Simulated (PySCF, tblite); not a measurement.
# C5H11F2S2−, an ion with solvent molecules as drawn: infrared bands, interaction energy, NMR shifts and electronic excitations

Aim: the infrared bands, interaction energy, NMR shifts and electronic excitations of `CCS/C=C(\C)[S-]` with 2 × `F`.

Programs: tblite 0.8.0 and PySCF 2.14.0. All values are calculated, for the isolated system unless a continuum is named. Atoms count from 0, parts from 1.

## 1. The system as given

20 atoms, charge -1, multiplicity 1; geometry: rigid parts in contact. Parts: 1 = atoms 0–15, `CCS/C=C(\C)[S-]`, charge -1; 2 = atoms 16–17, `F`, charge 0; 3 = atoms 18–19, `F`, charge 0.

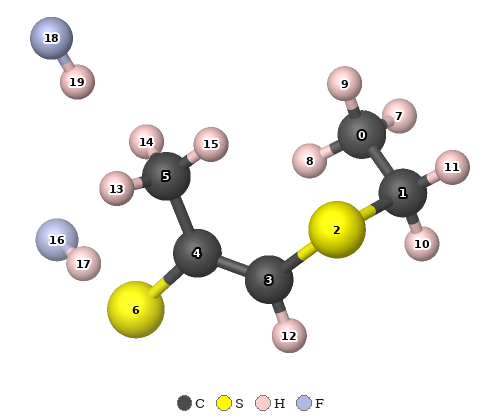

The starting geometry (carbon dark grey, sulfur yellow, hydrogen pink, fluorine light blue), atoms numbered.

## 2. Bringing the parts together with GFN2-xTB

What the job is given:

```
{"job": {"kind": "dock", "xc": "GFN2-xTB", "basis": "xTB"}, "charge": -1, "multiplicity": 1, "parts": [{"atoms": "0-15", "charge": -1, "multiplicity": 1}, {"atoms": "16-17", "charge": 0, "multiplicity": 1}, {"atoms": "18-19", "charge": 0, "multiplicity": 1}]}
C     -1.767138    -0.204537    -0.628439
C     -1.785341     0.571176     0.672662
S     -0.252300     0.269052     1.646135
C      0.927501     1.005734     0.556436
C      1.762819     0.320918    -0.244026
C      1.784177    -1.185432    -0.307046
S      2.905295     1.166648    -1.211174
H     -2.638419     0.031269    -1.238490
H     -0.872297     0.050019    -1.194277
H     -1.752234    -1.273747    -0.427894
H     -1.826332     1.646011     0.490341
H     -2.611798     0.273284     1.319620
H      0.952537     2.084859     0.602790
H      2.759735    -1.522757     0.057959
H      1.660248    -1.500044    -1.346878
H      0.991911    -1.614951     0.311012
F      3.122075     0.532309    -4.070104
H      3.047028     0.756861    -3.115914
F      2.710746    -4.208015    -0.795627
H      2.558684    -3.277151    -0.778360
```

Level: GFN2-xTB search for minima from random contacts, gas phase.

Command:

```
OMP_NUM_THREADS=1 python cluster_run.py task.json out
```

One launch serves the whole session: the jobs run in the order shown.

The log of the run:

```text
step      E/eV     max force
  0    -883.72914    0.121
  1    -883.73012    0.103
  2    -883.73225    0.151
  3    -883.73370    0.123
  4    -883.73537    0.122
  5    -883.73719    0.116
  6    -883.73919    0.111
  7    -883.74129    0.123
  8    -883.74349    0.119
  9    -883.74570    0.138
 10    -883.74799    0.135
 11    -883.75062    0.155
 12    -883.75412    0.217
 13    -883.75890    0.229
 14    -883.76483    0.238
 15    -883.77125    0.277
 16    -883.77757    0.237
 17    -883.78384    0.266
 18    -883.79050    0.225
 19    -883.79713    0.221
 20    -883.80255    0.192
 21    -883.80654    0.136
 22    -883.81010    0.141
 23    -883.81425    0.225
 24    -883.81911    0.274
 25    -883.82316    0.193
 26    -883.82501    0.113
 27    -883.82694    0.082
 28    -883.82817    0.095
 29    -883.83085    0.100
 30    -883.83216    0.085
 31    -883.83337    0.087
 32    -883.83425    0.089
 33    -883.83555    0.094
 34    -883.83699    0.089
 35    -883.83839    0.081
 36    -883.83943    0.073
 37    -883.84037    0.080
 38    -883.84134    0.074
 39    -883.84215    0.062
 40    -883.84265    0.044
 41    -883.84301    0.046
 42    -883.84342    0.051
 43    -883.84386    0.041
 44    -883.84418    0.035
 45    -883.84437    0.031
 46    -883.84453    0.032
 47    -883.84475    0.041
 48    -883.84505    0.044
 49    -883.84538    0.054
 50    -883.84573    0.051
 51    -883.84617    0.041
 52    -883.84683    0.060
 53    -883.84774    0.068
 54    -883.84864    0.054
 55    -883.84923    0.056
 56    -883.84965    0.061
 57    -883.85011    0.052
 58    -883.85057    0.051
 59    -883.85093    0.052
 60    -883.85119    0.036
 61    -883.85144    0.037
 62    -883.85171    0.038
 63    -883.85198    0.047
 64    -883.85224    0.053
 65    -883.85256    0.045
 66    -883.85300    0.052
 67    -883.85361    0.072
 68    -883.85436    0.081
 69    -883.85516    0.088
 70    -883.85576    0.062
 71    -883.85618    0.041
 72    -883.85652    0.042
 73    -883.85686    0.038
 74    -883.85716    0.038
 75    -883.85745    0.042
 76    -883.85772    0.041
 77    -883.85802    0.048
 78    -883.85841    0.051
 79    -883.85893    0.048
 80    -883.85946    0.061
 81    -883.85988    0.056
 82    -883.86022    0.053
 83    -883.86060    0.052
 84    -883.86129    0.058
 85    -883.86221    0.066
 86    -883.86295    0.069
 87    -883.86383    0.062
 88    -883.86487    0.071
 89    -883.86593    0.069
 90    -883.86664    0.064
 91    -883.86706    0.063
 92    -883.86751    0.045
 93    -883.86794    0.046
 94    -883.86834    0.039
 95    -883.86870    0.040
 96    -883.86896    0.044
 97    -883.86928    0.044
 98    -883.86984    0.058
 99    -883.87063    0.063
100    -883.87139    0.059
101    -883.87187    0.056
102    -883.87222    0.050
103    -883.87260    0.045
104    -883.87308    0.046
105    -883.87355    0.049
106    -883.87389    0.039
107    -883.87416    0.041
108    -883.87447    0.047
109    -883.87487    0.044
110    -883.87524    0.037
111    -883.87546    0.041
112    -883.87566    0.035
113    -883.87590    0.032
114    -883.87610    0.026
115    -883.87627    0.025
116    -883.87644    0.030
117    -883.87664    0.032
118    -883.87689    0.031
119    -883.87716    0.032
120    -883.87744    0.034
121    -883.87777    0.036
122    -883.87818    0.040
123    -883.87868    0.047
124    -883.87917    0.054
125    -883.87964    0.045
126    -883.88012    0.046
127    -883.88071    0.053
128    -883.88134    0.061
129    -883.88205    0.078
130    -883.88271    0.061
131    -883.88362    0.075
132    -883.88470    0.081
133    -883.88670    0.127
134    -883.88973    0.201
135    -883.89448    0.251
136    -883.89982    0.309
137    -883.90866    0.458
138    -883.91866    0.584
139    -883.93806    0.673
140    -883.97046    0.716
141    -884.02701    0.999
142    -884.04388    0.997
143    -884.11190    1.060
144    -884.18177    0.663
145    -884.22309    0.808
146    -884.26457    0.656
147    -884.31399    0.659
148    -884.35289    0.410
149    -884.36114    0.591
150    -884.37628    0.466
151    -884.38925    0.309
152    -884.39464    0.237
153    -884.40095    0.133
154    -884.40593    0.115
155    -884.40815    0.105
156    -884.41041    0.127
157    -884.41320    0.149
158    -884.41653    0.167
159    -884.42015    0.167
160    -884.42454    0.171
161    -884.42894    0.147
162    -884.43307    0.187
163    -884.43689    0.179
164    -884.44110    0.138
165    -884.44424    0.139
166    -884.44430    0.177
167    -884.44726    0.086
168    -884.44820    0.063
169    -884.45003    0.055
170    -884.45113    0.075
171    -884.45206    0.071
172    -884.45272    0.053
173    -884.45344    0.056
174    -884.45415    0.050
175    -884.45473    0.050
176    -884.45515    0.044
177    -884.45556    0.049
178    -884.45607    0.045
179    -884.45654    0.048
180    -884.45692    0.041
181    -884.45733    0.046
182    -884.45790    0.047
183    -884.45865    0.060
184    -884.45955    0.073
185    -884.46053    0.080
186    -884.46153    0.079
187    -884.46247    0.067
188    -884.46327    0.051
189    -884.46395    0.063
190    -884.46463    0.065
191    -884.46537    0.061
192    -884.46615    0.064
193    -884.46677    0.047
194    -884.46655    0.108
195    -884.46746    0.046
196    -884.46768    0.030
197    -884.46804    0.027
198    -884.46818    0.024
199    -884.46835    0.024
200    -884.46847    0.023
201    -884.46847    0.023
202    -884.47265    0.057
203    -884.47429    0.126
204    -884.47559    0.077
205    -884.47640    0.130
206    -884.47697    0.051
207    -884.47753    0.034
208    -884.47794    0.048
209    -884.47828    0.046
210    -884.47848    0.031
211    -884.47806    0.074
212    -884.47862    0.014

distinct minima (kcal/mol above the lowest): 0.00 8.58 16.10
binding energy -41.180 kcal/mol
```

Wall time 8.7 s (1 thread of Arm Neoverse V1, shared host).

Step by step:

```csv
step,energy from step 0 (eV),largest force (eV/Å)
0,0.0000,0.1213
8,-0.0143,0.1185
16,-0.0484,0.2372
24,-0.0900,0.2738
32,-0.1051,0.0894
40,-0.1135,0.0446
48,-0.1159,0.0442
56,-0.1205,0.0617
64,-0.1231,0.0530
72,-0.1274,0.0416
80,-0.1303,0.0611
88,-0.1357,0.0707
96,-0.1398,0.0441
104,-0.1439,0.0461
112,-0.1465,0.0347
120,-0.1483,0.0348
128,-0.1522,0.0610
136,-0.1707,0.3094
144,-0.4526,0.6630
152,-0.6655,0.2368
160,-0.6954,0.1714
168,-0.7191,0.0630
176,-0.7260,0.0437
184,-0.7304,0.0730
192,-0.7370,0.0643
200,-0.7393,0.0234
208,-0.7488,0.0484
212,-0.7495,0.0143
```

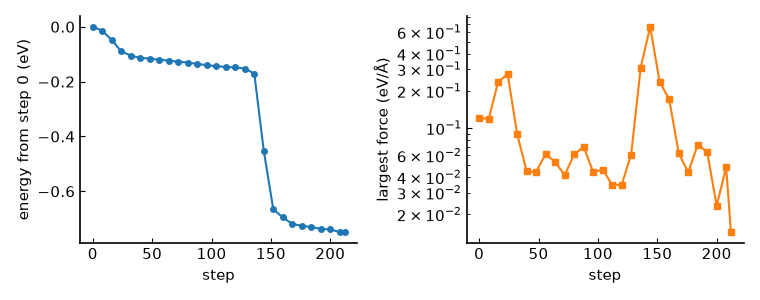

Energy and force, step by step.

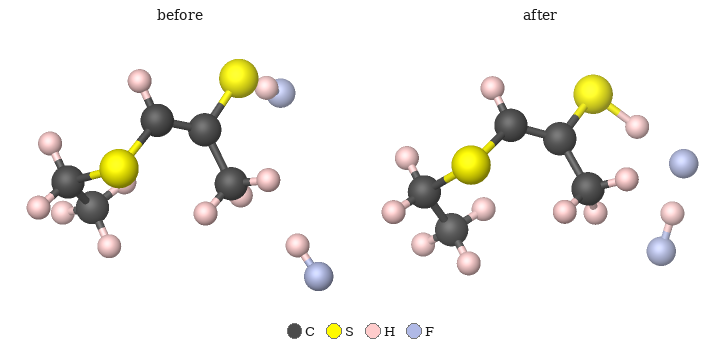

Before and after, at one scale.

Close pairs (by a distance rule), those that changed most:

```csv
bond,before (Å),after (Å),change (Å)
S6–H17,1.953,1.396,-0.558
F16–H17,0.983,1.512,+0.529
F18–H19,0.943,1.019,+0.075
C4–S6,1.719,1.753,+0.034
C4–C5,1.508,1.487,-0.021
C3–C4,1.344,1.336,-0.008
C5–H13,1.095,1.089,-0.006
C1–S2,1.841,1.836,-0.005
```

Bonds of the start that broke: F16–H17.

Bonds that formed: S6–H17.

Contacts between the parts in the structure taken on (a selection, picked against the atoms' radii; other short pairs can be missing):

```
    atoms  distance (Å)  kind (by distance and angle)  angle (°)
 S6···H17          1.40              bonding distance          –
H19···F16          1.32                 hydrogen bond        176
```

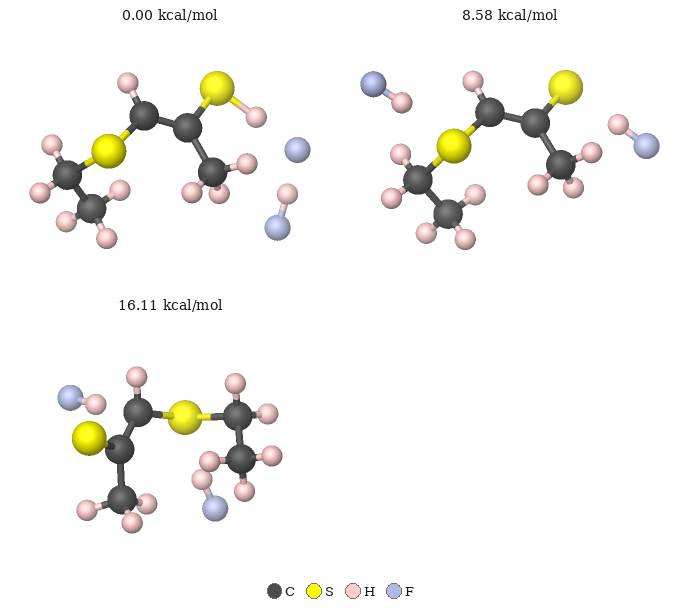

The minima found from 3 starts, with xTB energies counted from the lowest.

## 3. Harmonic vibrations: GFN2-xTB

What the job is given:

```
{"job": {"kind": "ir", "xc": "GFN2-xTB", "basis": "xTB"}, "charge": -1, "multiplicity": 1, "parts": [{"atoms": "0-15", "charge": -1, "multiplicity": 1}, {"atoms": "16-17", "charge": 0, "multiplicity": 1}, {"atoms": "18-19", "charge": 0, "multiplicity": 1}]}
C     -1.838729    -0.451343    -0.366530
C     -1.845369     0.642747     0.681539
S     -0.271934     0.696429     1.626653
C      0.812985     1.234454     0.338610
C      1.667363     0.435563    -0.307854
C      1.841025    -1.018092    -0.046931
S      2.662008     1.148739    -1.563064
H     -2.776529    -0.449642    -0.921015
H     -1.020374    -0.294799    -1.066070
H     -1.707572    -1.424316     0.101333
H     -1.980092     1.625761     0.227407
H     -2.622389     0.480431     1.428802
H      0.739598     2.287578     0.112757
H      2.886603    -1.234887     0.168391
H      1.568961    -1.595195    -0.929968
H      1.226113    -1.332210     0.794050
F      3.827466    -1.356794    -2.466125
H      3.241712    -0.043167    -2.000591
F      2.284533    -3.080728    -2.822881
H      2.980984    -2.349329    -2.690228
```

Level: GFN2-xTB harmonic vibrations, gas phase.

The log of the run:

```text
mode    cm-1     km/mol
  1      15.6      4.32
  2      29.3      0.80
  3      46.7      1.22
  4      56.5      2.12
  5      62.0      3.69
  6      90.2      2.08
  7     102.0      2.89
  8     183.6      9.06
  9     208.3     22.70
 10     224.7      1.74
 11     241.1     63.44
 12     263.0     10.95
 13     323.3     60.12
 14     362.0     18.80
 15     392.9     26.65
 16     394.7     84.84
 17     433.2      1.20
 18     659.3     15.54
 19     722.3     15.44
 20     727.2     21.04
 21     742.9     60.69
 22     781.6      9.91
 23     807.2      3.32
 24     969.5     13.96
 25    1008.3     96.76
 26    1010.1     66.69
 27    1019.2    167.33
 28    1024.5      1.41
 29    1032.6     37.71
 30    1051.0    458.13
 31    1078.0      2.86
 32    1106.4     81.98
 33    1227.7      3.18
 34    1248.8     19.53
 35    1252.0      7.36
 36    1396.6     12.50
 37    1404.9      2.64
 38    1451.2      0.11
 39    1457.9      6.16
 40    1469.2      4.64
 41    1488.4      2.70
 42    1499.3      1.64
 43    1612.4    469.98
 44    1664.8   2477.54
 45    2346.7   1549.59
 46    2962.4     23.65
 47    2986.4     31.96
 48    3004.3     67.86
 49    3010.5      4.94
 50    3024.4     21.46
 51    3027.6     13.63
 52    3038.2     21.92
 53    3041.5     10.20
 54    3059.4     46.53
```

Run time: 1.7 s. Hardware: 1 thread of Arm Neoverse V1, shared host; peak memory 0.19 GiB.

The strongest bands and the atoms that carry them:

```
cm⁻¹  km/mol               atoms
1008    96.8            H19 49 %
1019   167.3  H19 45 %, H17 13 %
1051   458.1  H19 64 %, H17 20 %
1612   470.0    C4 53 %, C3 36 %
1665  2477.5  H17 78 %, H19 10 %
2347  1549.6  H19 83 %, H17 12 %
```

Strongest bands of the parts alone (cm⁻¹, km/mol): part 1: 1110 (88), 1549 (186), 2979 (98); part 2: 3763 (72); part 3: 3763 (72).

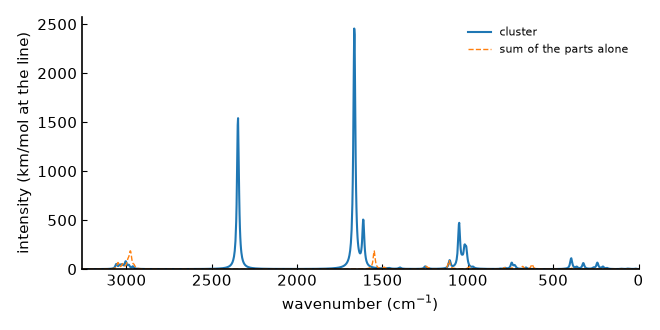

Infrared spectrum, unscaled, lines 14 cm⁻¹ wide, with the parts alone dashed.

On forming the cluster at 298.15 K and 1 atm (harmonic, kcal/mol): zero-point energy +2.19, all enthalpy terms beyond the electronic energy +0.67, −TΔS +18.52.

(Part 1 of 4 ends here.)
